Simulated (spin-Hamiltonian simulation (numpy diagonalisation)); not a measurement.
# Angular dependence of the EPR lines of Ti³⁺

Each point is a computed resonance of Ti³⁺ at 94 GHz for one direction of the field in the xy plane. Spin S = 1/2; g = 1.9269, 1.9538 and 1.9595 along x, y and z. Nuclei are left out.

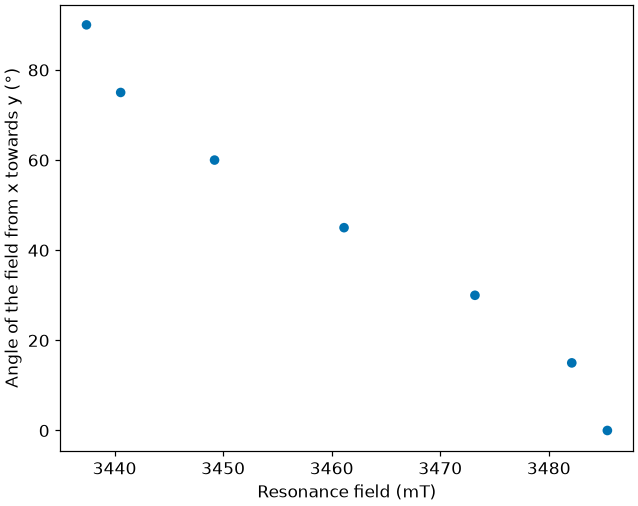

A spin 1/2 has one line at each angle. It sits at 3485.4 mT with the field along x and at 3437.4 mT along y, which gives g = 1.927 and 1.954 by hν = g μ_B B. In between g follows g² = gx² cos²θ + gy² sin²θ.
